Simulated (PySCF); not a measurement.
Si4H9Cl: NMR shielding calculation

Si4H9Cl, computed with GIAO BLYP/pcSseg-1 NMR shielding, non-relativistic, gas phase (PySCF 2.14.0).

The geometry comes from this level: GFN2-xTB. It belongs to a series of runs on one base structure; here: BLYP/pcSseg-1; grid level 1; guess vsap. Figures and captions count atoms from 1; the log counts them from 0 in places.

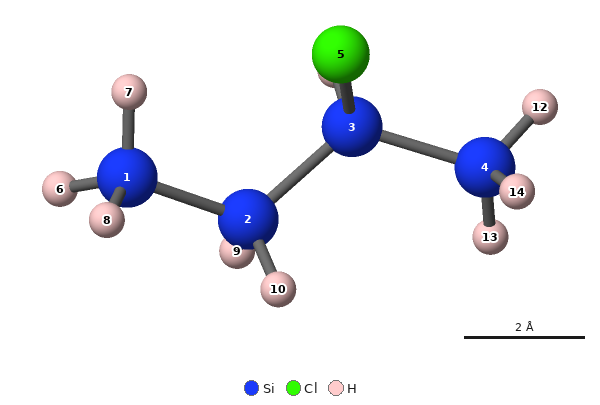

Fig. 1: The input geometry (ball-and-stick view, seen at a tilt; atoms are numbered from 1 in the order of the input). Bond lengths as drawn: Cl–Si 2.07 Å, H–Si 1.46 to 1.48 Å and Si–Si 2.32 to 2.33 Å.

### Summary

| quantity | value |
| --- | --- |
| outcome | converged |
| total energy | −1623.524654 hartree |
| HOMO | −6.75 eV |
| LUMO | −1.83 eV |
| dipole moment | 1.41 D |
| isotropic shielding, Si | 335.3 to 444.9 ppm |
| isotropic shielding, Cl | 1017.4 ppm |
| isotropic shielding, H | 26.0 to 28.4 ppm |
| hardware | 1 CPU thread, shared host |
| wall time | 17 s |
| peak memory | 0.73 GiB |

### Notes

Settings chosen away from the usual ones: BLYP/pcSseg-1; grid level 1; guess vsap.

### Input
```
{"job": {"kind": "nmr", "xc": "BLYP", "basis": "pcSseg-1", "pop": false, "grid": 1, "scf": {"guess": "vsap"}}, "charge": 0, "multiplicity": 1}
Si     2.962717     0.594709     0.322882
Si     0.868865     0.499218    -0.676559
Si    -0.784915    -0.780689     0.355968
Si    -3.045453    -0.384408    -0.034044
Cl    -0.460453    -0.587034     2.390622
H      4.038187     0.152320    -0.570098
H      3.022798    -0.263639     1.507668
H      3.313163     1.950238     0.755835
H      0.968143     0.002897    -2.060542
H      0.330697     1.860111    -0.859130
H     -0.494708    -2.210365     0.136036
H     -3.929665    -1.507645     0.293670
H     -3.237908    -0.095745    -1.457907
H     -3.552146     0.769559     0.713510
```

The first line tells a small driver script what to run in PySCF; the rest is the geometry in Å.

Command:
```bash
OMP_NUM_THREADS=1 python <driver script> task.json out
```

### The program's output
```
final grid: 54216 points
cycle   1  E = -1622.5914795629  dE =  3.154e-01  |g| = 1.553e+00  |ddm| = 4.600e+00
cycle   2  E = -1620.5268096182  dE =  2.065e+00  |g| = 3.096e+00  |ddm| = 6.191e+00
cycle   3  E = -1623.4531909609  dE = -2.926e+00  |g| = 4.723e-01  |ddm| = 4.141e+00
cycle   4  E = -1623.4968151142  dE = -4.362e-02  |g| = 3.129e-01  |ddm| = 1.145e+00
cycle   5  E = -1623.5240694323  dE = -2.725e-02  |g| = 3.808e-02  |ddm| = 4.791e-01
cycle   6  E = -1623.5245961170  dE = -5.267e-04  |g| = 1.328e-02  |ddm| = 8.563e-02
cycle   7  E = -1623.5246508892  dE = -5.477e-05  |g| = 2.997e-03  |ddm| = 2.443e-02
cycle   8  E = -1623.5246535068  dE = -2.618e-06  |g| = 8.377e-04  |ddm| = 5.701e-03
cycle   9  E = -1623.5246537469  dE = -2.402e-07  |g| = 2.511e-04  |ddm| = 1.839e-03
cycle  10  E = -1623.5246537696  dE = -2.270e-08  |g| = 4.713e-05  |ddm| = 4.741e-04
cycle  11  E = -1623.5246537704  dE = -7.531e-10  |g| = 1.486e-05  |ddm| = 9.585e-05
converged SCF energy = -1623.5246537704

GIAO shielding tensors (ppm)
atom      isotropic    diamagn.    paramagn.     s11        s22        s33       span
  0 Si     444.857     880.040    -435.183    429.473    445.355    459.743     30.270
  1 Si     442.987     882.174    -439.187    406.369    455.625    466.966     60.597
  2 Si     335.291     879.777    -544.486    264.314    321.143    420.415    156.101
  3 Si     431.982     879.842    -447.860    405.843    430.055    460.048     54.205
  4 Cl    1017.417    1149.865    -132.448    947.802   1038.684   1065.765    117.963
  5 H       28.239      28.620      -0.380     24.801     25.799     34.118      9.317
  6 H       28.118      29.403      -1.285     23.951     27.917     32.487      8.536
  7 H       28.227      28.853      -0.626     24.797     25.977     33.908      9.111
  8 H       28.403      30.375      -1.971     24.309     26.662     34.240      9.930
  9 H       28.264      30.705      -2.440     24.406     27.038     33.349      8.942
 10 H       25.988      29.563      -3.576     23.121     24.275     30.568      7.447
 11 H       27.994      28.375      -0.381     24.695     25.783     33.504      8.809
 12 H       28.339      29.265      -0.925     24.755     26.636     33.627      8.872
 13 H       28.180      29.161      -0.980     25.056     26.588     32.896      7.840
```

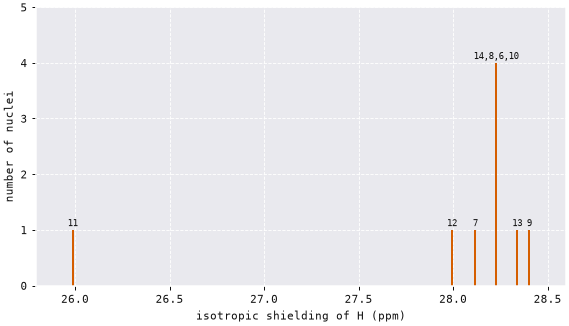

Fig. 2: Isotropic shieldings of the hydrogen nuclei in this fixed geometry, labelled by atom number; shielding grows to the right, so chemical shift grows to the left. The least shielded is H11 (26.0 ppm), the most shielded H9 (28.4 ppm).

Hardware: one thread of Arm Neoverse V2. The machine was shared with other jobs.
